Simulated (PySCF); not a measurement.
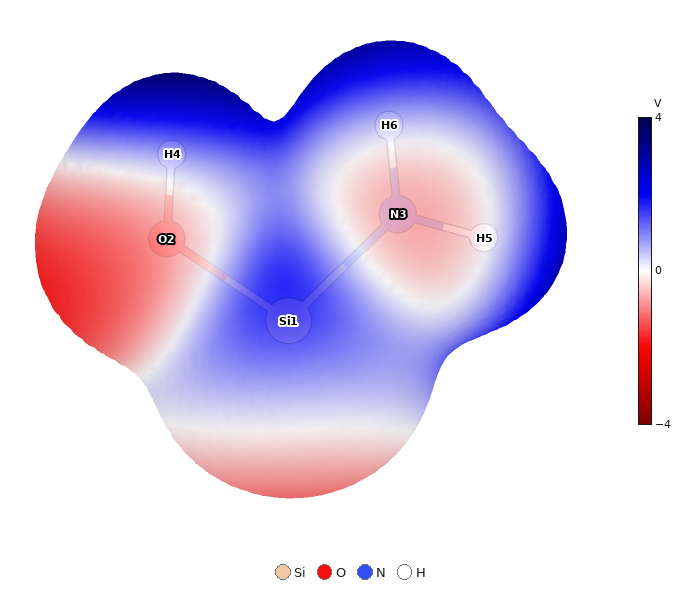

H$_{3}$NOSi. The molecular electrostatic potential painted on the density surface at 0.004 e/bohr³, seen across its widest extent; the colour scale runs from red (negative) to blue (positive).

Geometry: PBE0-D3(BJ)/def2-SVP.

Theory: PySCF 2.14.0, PBE0/pcSseg-2, SCF density, gas phase, non-relativistic.

Input

```
{"job": {"kind": "nmr", "xc": "PBE0", "basis": "pcSseg-2"}, "charge": 0, "multiplicity": 1}
Si     0.363003     1.117003     0.332314
O      1.708691     0.194221    -0.041770
N     -0.920569    -0.013630     0.085929
H      1.617459    -0.728533    -0.305839
H     -1.885044     0.264494     0.238681
H     -0.860952    -0.984918    -0.210853
```

Run with:

```sh
OMP_NUM_THREADS=1 python cluster_run.py task.json out
```

### Where is the surface potential most negative and most positive?

The most negative region (about −1.7 V, or −39 kcal/mol for a unit charge) lies over O2, the most positive (about +3.4 V, or +78 kcal/mol for a unit charge) over H4. O2 is a likely acceptor of a hydrogen bond.

### What dipole moment does the calculation give?

Its dipole moment is 3.09 D.

Run time: the PBE0/pcSseg-2 NMR shielding run behind this (6 atoms in its input) took 16 s on one thread of Arm Neoverse N1, with a peak memory of 0.63 GiB. The host was shared with other jobs, which can slow a run.
